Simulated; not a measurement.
**Single-point calculation, with input and output: SrIr2**

System: SrIr2 (Fd-3m, 6 atoms in the cell).
Method: DFT, PBE, plane waves, PAW, no spin polarisation.

The structure was built on a prototype by a generator; it need not be a known phase. Figures and captions count atoms from 1; the log counts them from 0 in places.

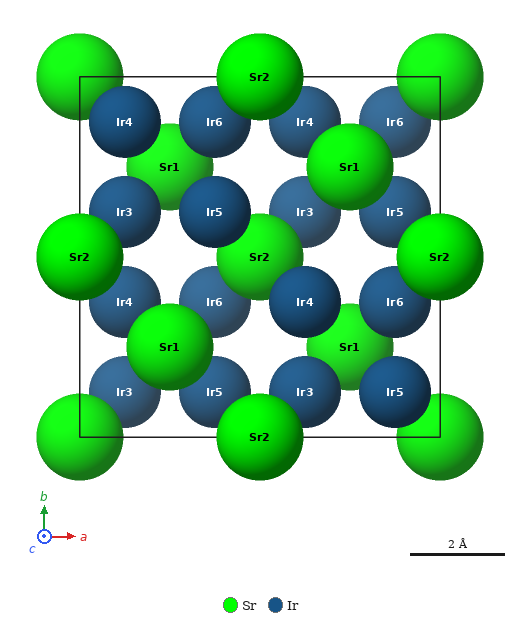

Figure 1. The structure as given in the input (spheres-only view of the cell 4 times as large as that of the calculation, set on its symmetry axes, along the c axis; atoms are numbered from 1 in the order of the input). An atom can appear more than once, as a periodic image.

### Input
```yaml
crystal:
  lattice:
    - [0.0, 3.8721392032, 3.8721392032]
    - [3.8721392032, 0.0, 3.8721392032]
    - [3.8721392032, 3.8721392032, 0.0]
  atoms:
    - { symbol: Sr, position: [0.75, 0.75, 0.75] }
    - { symbol: Sr, position: [0.5, 0.5, 0.5] }
    - { symbol: Ir, position: [0.125, 0.125, 0.125] }
    - { symbol: Ir, position: [0.625, 0.125, 0.125] }
    - { symbol: Ir, position: [0.125, 0.625, 0.125] }
    - { symbol: Ir, position: [0.125, 0.125, 0.625] }
basis:
  ecutwfc: 420
  ecutrho_ratio: 12
kpoints:
  mp_grid: { grid: [6, 6, 6], shift: [0.5, 0.5, 0.5] }
hamiltonian:
  xc: pbe
scf:
  occupations: { method: gaussian, width: 0.05 }
output:
  forces: true
  stress: true
  write_density: true
  write_potential: true
  elf: true
  volumetric_format: npy
accuracy: low
```

Hardware: 4 threads of Intel Xeon (Granite Rapids), 32 GiB of memory available, shared host.

Command:
```bash
dft run input.yaml --threads 4 --pin off --max-ram 7168MiB --backend cpu --events-out ev --progress --plain --runs-dir out
```

### What the program printed
```
Warning: crystal.symmetry: narrowed to the stabiliser of the k-point mesh — unitary ops 48 → 12; excluded 36 operations that carry a point of the 6×6×6 mesh (shift [0.5, 0.5, 0.5]) off the mesh (the run samples exactly the mesh kpoints.mp_grid names, as under crystal.symmetry.detect: false, and its converged state has the mesh's symmetry, not the crystal's; ε∞, the Born charges and the force constants of a linear response (`dielectric:` by the response, `phonons.method: dfpt`) are averaged over those of the crystal's operations that the state keeps within a tolerance, where `mesh_tensors`, `unaveraged_element` or `gamma_mean_max_change_ev_ang2` stands beside them; a row that `dielectric.field_direction` solves alone is averaged likewise, with nothing beside; a Γ-centred mesh of equal divisions is mapped onto itself by every operation and keeps the whole group, as does a half-shifted one under kpoints.further_shifts: images)
Engine: dft, x86_64-unknown-linux-gnu
Pseudopotentials: kind: paw
Pseudopotential: Sr, paw, valence charge 10, recommended cutoff 420 eV (normal), Sr.paw
Pseudopotential: Ir, paw, valence charge 17, recommended cutoff 420 eV (normal), Ir.paw
Functional definition: PBE
  parameter kappa = 0.804
  parameter beta = 0.06672455060314922
  exchange = pbe_x(kappa = kappa, mu = beta*pi^2/3)
  correlation = pbe_c(beta = beta)
Crystal: 6 atoms, lattice volume = 116.114 Å³
Basis set: ecut = 420 eV, 2229 PW (Γ), exchange–correlation on 128×128×128 points (8 copies of the dense FFT grid, shifted against one another)
Bands: 53, of which v1, the nominal top of the filled ones, is band 44 counted from 1 (43 counted from 0)
Symmetry: 12 space group operations
k-points: 28 of 216
Non-local potential: Sr, projectors of the file, l = 0: 3, l = 1: 2, l = 2: 2
Non-local potential: Ir, projectors of the file, l = 0: 3, l = 1: 2, l = 2: 2, l = 3: 1
PAW form: soft (Blöchl's): semilocal exchange-correlation on the pseudo side does not see the compensation charge
PAW one-centre angular grid: Sr, 110 points (default); XC on 64 Gauss nodes
PAW one-centre angular grid: Ir, 590 points (default); XC on 64 Gauss nodes
Initial density: superposition of atomic densities (neutral atoms: chi_scale 0, normalization atom), corrected by the library's trained network
Initial wavefunctions: pseudopotential atomic-orbital guess
Functional: x = pbe(κ = 0.804, μ = 0.2195149727645171), c = pbe(β = 0.06672455060314922)
SCF iter   1: F=—  HF=-54831.218377 eV  |F-HF|=—  |Δ(HF+E_count)|=         —  Δρ=5.27e-3  dr2=9.54e-3  ethr=1.77e-3  ⟨swp⟩=8.0  Hψ=6242  notcnv=0  defer=19
preconditioner: auto → Kerker (q_TF=auto, 2.605 Å⁻¹)  [metal: Δε(μ)=0.009 eV  Ē_g=8.364 eV  σ=0.050 eV  W_gap=0.10  n_scr=26 (ndim 8)  ℏωp=24.8 eV  f_vac=0.000  D(μ)=8.15/eV (n_scr^D=88)]
SCF iter   2: F=—  HF=-54831.224600 eV  |F-HF|=—  |Δ(HF+E_count)|=   6.22e-3  Δρ=2.75e-3  dr2=2.66e-3  ethr=1.08e-5  ⟨swp⟩=3.2  Hψ=3318  notcnv=0  defer=43
SCF iter   3: F=—  HF=-54831.224622 eV  |F-HF|=—  |Δ(HF+E_count)|=   2.23e-5  Δρ=6.34e-4  dr2=2.02e-4  ethr=3.03e-6  ⟨swp⟩=1.2  Hψ=1467  notcnv=0  defer=43
SCF iter   4: F=—  HF=-54831.224615 eV  |F-HF|=—  |Δ(HF+E_count)|=   6.78e-6  Δρ=9.86e-5  dr2=1.03e-5  ethr=2.29e-7  ⟨swp⟩=2.4  Hψ=2109  notcnv=0  defer=43
SCF iter   5: F=—  HF=-54831.224617 eV  |F-HF|=—  |Δ(HF+E_count)|=   1.54e-6  Δρ=2.80e-5  dr2=1.80e-6  ethr=1.17e-8  ⟨swp⟩=1.1  Hψ=1471  notcnv=0  defer=43
SCF iter   6: F=—  HF=-54831.224617 eV  |F-HF|=—  |Δ(HF+E_count)|=   1.30e-7  Δρ=1.49e-5  dr2=7.45e-7  ethr=2.04e-9  ⟨swp⟩=1.8  Hψ=2176  notcnv=0  defer=43
SCF iter   7: F=—  HF=-54831.224616 eV  |F-HF|=—  |Δ(HF+E_count)|=   1.27e-7  Δρ=6.30e-6  dr2=1.35e-7  ethr=8.47e-10  ⟨swp⟩=2.0  Hψ=1571  notcnv=0  defer=43
SCF iter   8: F=-54831.224616 eV  HF=-54831.224616 eV  |F-HF|=8.66e-9  |Δ(HF+E_count)|=   2.79e-8  Δρ=1.71e-6  dr2=1.01e-8  ethr=1.14e-10  ⟨swp⟩=14.6  Hψ=10079  notcnv=0
SCF 1 converged in 8 iterations: F = -54831.224616 eV  dr2 = 1.01e-8
  greatest PAW one-centre occupation: 1.000 electrons in one spin orbital (limit 2), on the Ir atom at site 2 (counted from 0), in its partial waves of l = 0
```

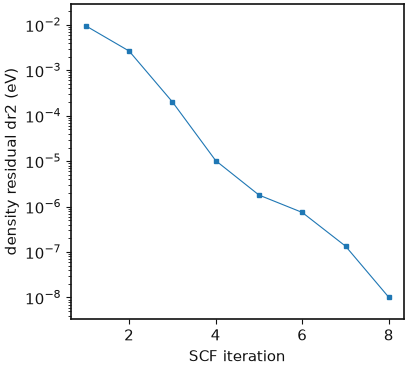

Figure 2. Convergence of the self-consistent field: density residual dr2 against the SCF iteration. The residual falls at every step.

```
SCF converged after 8 iterations
Free energy (F): -54831.224616 eV
Harris-Foulkes:  -54831.224616 eV  (|F-HF|=8.66e-9)
Internal energy: -54831.214292 eV  (E = F + TS)
E sigma→0 (E₀):  -54831.219454 eV
Entropy (-TS):   -0.010324 eV (-1.721 meV/atom)
Fermi energy:    16.683367 eV
--- Per-component energies (eV) ---
  E_band       = -855.349599
  E_kinetic    = 2984.382326
  E_local      = -7790.413666  (includes V_loc(G=0)·N_el)
  E_nonlocal   = 700.806942
  E_hartree    = 2892.455885
  E_xc         = -1418.577067
  E_vxc        = -1524.389944  (∫ρ·V_xc dr)
  E_paw        = -42283.938048  (= ΣΔE_a)
  E_vpaw       = -1010.653344  (= ΣTr[D̂ρ^β])
  E_aug_tail   = 0.000006  (compensation charges beyond the density's cutoff)
  E_ewald      = -9915.930670
  E_smearing   = -0.010324  (= −TS)
  E_closure    = -0.000000  (closes the sum)
  Σ components = -54831.224616   (vs F -54831.224616, Δ=0.00e0)
--- Forces (eV/Å), atoms counted from 1 ---
  atom   1  Sr    -0.00249193    -0.00249193    -0.00249193
  atom   2  Sr     0.00249193     0.00249193     0.00249193
  atom   3  Ir     0.00000000    -0.00000000     0.00000000
  atom   4  Ir     0.00000000    -0.00000000    -0.00000000
  atom   5  Ir     0.00000000     0.00000000     0.00000000
  atom   6  Ir    -0.00000000     0.00000000     0.00000000
  max |Σ_I F_I| component: 4.34e-18 eV/Å
--- Stress (GPa, compression-positive) ---
        0.040426       0.098258       0.098258
        0.098258       0.040426       0.098258
        0.098258       0.098258       0.040426
  P = ⅓ Tr σ = 0.0404 GPa (0.404 kbar)
--- Band table (eV; the first three rows and the last of 28) ---
  k-point 0: bands = ["-74.8179", "-74.7807", "-74.7807", "-74.7743", "-32.3108", "-31.8813", "-31.8813", "-31.8806", "-31.6259", "-31.6259", "-31.5187", "-31.5123", "-31.5123", "-31.4214", "-31.4214", "-31.4198", "-17.3655", "-17.1730", "0.2515", "0.2515", "0.2550", "0.7579", "0.7708", "0.7708", "8.8019", "11.6769", "11.7327", "11.7470", "11.7470", "13.0665", "13.0665", "13.6862", "13.7381", "13.7381", "16.0887", "16.1496", "16.1496", "16.3192", "16.3192", "16.4122", "16.4826", "16.4826", "17.6071", "17.6071", "17.6486", "18.0099", "18.0099", "18.0322", "18.8917", "19.0997", "19.0997", "21.2461", "21.2461"]
  k-point 1: bands = ["-74.8154", "-74.7828", "-74.7807", "-74.7747", "-32.2783", "-31.8951", "-31.8727", "-31.8643", "-31.6214", "-31.6148", "-31.5427", "-31.5205", "-31.5135", "-31.4391", "-31.4327", "-31.4211", "-17.3521", "-17.1859", "0.2171", "0.2439", "0.2742", "0.7273", "0.7843", "0.8003", "9.1563", "11.8226", "11.9222", "11.9298", "12.0452", "13.1558", "13.2293", "13.4977", "13.7879", "13.8528", "15.4987", "15.7896", "15.9095", "15.9478", "16.0061", "16.2693", "16.3497", "16.3780", "16.4728", "17.1814", "17.3818", "17.8464", "18.1326", "18.5317", "19.1188", "19.6114", "19.6738", "20.9892", "21.0064"]
  k-point 2: bands = ["-74.8103", "-74.7879", "-74.7807", "-74.7747", "-32.2183", "-31.9207", "-31.8558", "-31.8459", "-31.6042", "-31.5937", "-31.5831", "-31.5359", "-31.5242", "-31.4624", "-31.4572", "-31.4211", "-17.3264", "-17.2107", "0.1724", "0.2237", "0.2672", "0.7302", "0.8106", "0.8346", "9.8180", "12.0921", "12.2588", "12.2821", "12.6702", "13.1959", "13.4986", "13.5743", "13.9849", "14.1701", "14.4838", "14.7453", "15.0189", "15.1416", "15.2825", "15.5047", "16.2920", "16.2952", "16.3504", "16.6576", "16.8159", "18.1582", "18.4598", "19.1872", "19.4829", "20.1459", "20.1813", "20.7104", "20.7454"]
  k-point 27: bands = ["-74.8087", "-74.7863", "-74.7807", "-74.7780", "-32.1784", "-31.9507", "-31.8431", "-31.8310", "-31.6066", "-31.5917", "-31.5871", "-31.5273", "-31.5246", "-31.4841", "-31.4719", "-31.4293", "-17.3082", "-17.2284", "0.1190", "0.2027", "0.3189", "0.6872", "0.8332", "0.8772", "10.2610", "12.2276", "12.5517", "12.6360", "12.8428", "13.1087", "13.6248", "13.8477", "13.8727", "14.0500", "14.1680", "14.5264", "14.6264", "14.7919", "15.0803", "15.2164", "16.0676", "16.1881", "16.2336", "16.4399", "16.7235", "17.9638", "17.9856", "19.3033", "19.9519", "20.4032", "20.5234", "20.6535", "21.2016"]
```

### File rho_z.tsv
```
# z_ang	rho[e/angstrom^3]
# format = dft-planar-average/11
# lattice	0.000000000	3.872139203	3.872139203
# lattice	3.872139203	0.000000000	3.872139203
# lattice	3.872139203	3.872139203	0.000000000
# sites	6
# site	38	5.808208805	5.808208805	5.808208805
# site	38	3.872139203	3.872139203	3.872139203
# site	77	0.968034801	0.968034801	0.968034801
# site	77	0.968034801	2.904104402	2.904104402
# site	77	2.904104402	0.968034801	2.904104402
# site	77	2.904104402	2.904104402	0.968034801
0.000000	8.260763e-1
0.085563	9.793621e-1
0.171126	1.136812e0
0.256689	1.286532e0
0.342252	1.417863e0
0.427815	1.523239e0
0.513378	1.598795e0
0.598941	1.643699e0
0.684504	1.658534e0
0.770067	1.643699e0
0.855630	1.598795e0
0.941193	1.523239e0
1.026756	1.417863e0
1.112319	1.286532e0
1.197882	1.136812e0
1.283445	9.793621e-1
1.369008	8.260763e-1
1.454571	6.878066e-1
1.540134	5.724977e-1
1.625697	4.840847e-1
1.711260	4.225376e-1
1.796823	3.844961e-1
1.882386	3.645655e-1
1.967949	3.576715e-1
2.053512	3.602012e-1
2.139075	3.692597e-1
2.224638	3.824804e-1
2.310201	3.986696e-1
2.395764	4.182272e-1
2.481327	4.428441e-1
2.566890	4.744370e-1
2.652453	5.142571e-1
2.738016	5.622850e-1
2.823579	6.167950e-1
2.909142	6.745786e-1
2.994705	7.315320e-1
3.080268	7.834529e-1
3.165831	8.268274e-1
3.251394	8.591542e-1
3.336957	8.789858e-1
3.422520	8.856624e-1
3.508083	8.789858e-1
3.593646	8.591542e-1
3.679209	8.268274e-1
3.764772	7.834529e-1
3.850335	7.315320e-1
3.935898	6.745786e-1
4.021461	6.167950e-1
4.107024	5.622850e-1
4.192587	5.142571e-1
4.278150	4.744370e-1
4.363713	4.428441e-1
4.449276	4.182272e-1
4.534839	3.986696e-1
4.620402	3.824804e-1
4.705965	3.692597e-1
4.791528	3.602012e-1
4.877091	3.576715e-1
4.962654	3.645655e-1
5.048217	3.844961e-1
5.133780	4.225376e-1
5.219343	4.840847e-1
5.304906	5.724977e-1
5.390469	6.878066e-1
```

### Summary

| quantity | value |
| --- | --- |
| outcome | converged |
| space group (tolerance 0.01 Å) | Fd-3m (227) |
| electrons treated | 88 |
| free energy | −54831.2246 eV |
| Fermi energy | 16.683 eV |
| pressure | 0.04 GPa |
| largest force (length of the vector) | 0.004 eV/Å |
| wall time | 2 s (CPU time 6.8 s) |
| peak memory | 0.72 GiB |

### Notes

Settings chosen away from the usual ones: kpoints.mp_grid.shift = [0.5, 0.5, 0.5], accuracy = "low", basis.ecutrho_ratio = 12. These settings are looser than, or depart from, a standard set-up, so the numbers are not reference values for this system. Warnings of the run: the k-point mesh lowers the symmetry that the run can use. The input asks for low accuracy. Spin–orbit coupling is left out, which matters for Ir.
